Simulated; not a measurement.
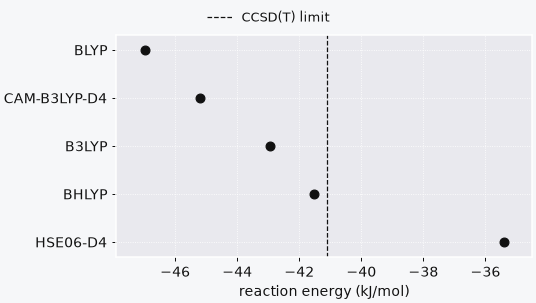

Electronic reaction energy of CH₅FSn ([CH3][SnH2][F]) + CH₄O (CO) → CH₅FOSn (C[O][SnH2][F]) + CH₄ (C) (SMILES in brackets) at several levels (functionals in def2-TZVPP unless a basis is named), isolated molecules at PBE0-D4 triple-zeta geometries, minima by their frequencies, no zero-point or thermal terms. The line is frozen-core CCSD(T) at the basis limit (MP2 extrapolated from triple and quadruple zeta, plus CCSD(T) less MP2 in a smaller set). No dispersion term is added to BLYP, B3LYP and BHLYP. Core potentials past Kr.

Q: Which level comes closest to the line (CCSD(T) limit), and which misses most?

A: Closest BHLYP (−41.5 kJ/mol), against −41.1 kJ/mol; farthest BLYP (−47.0 kJ/mol).

Q: Give the values.

A:
| level | kJ/mol | less CCSD(T) limit |
| --- | --- | --- |
| BLYP | −47.0 | −5.9 |
| CAM-B3LYP-D4 | −45.2 | −4.1 |
| B3LYP | −43.0 | −1.9 |
| BHLYP | −41.5 | −0.4 |
| HSE06-D4 | −35.4 | 5.7 |
| CCSD(T) limit | −41.1 | 0.0 |

Known limits of this run: outer-core shells are correlated without core-valence functions, which makes the correlated values less sure; spin-orbit coupling is left out, and with Sn it can shift these values; one conformer of each flexible molecule.
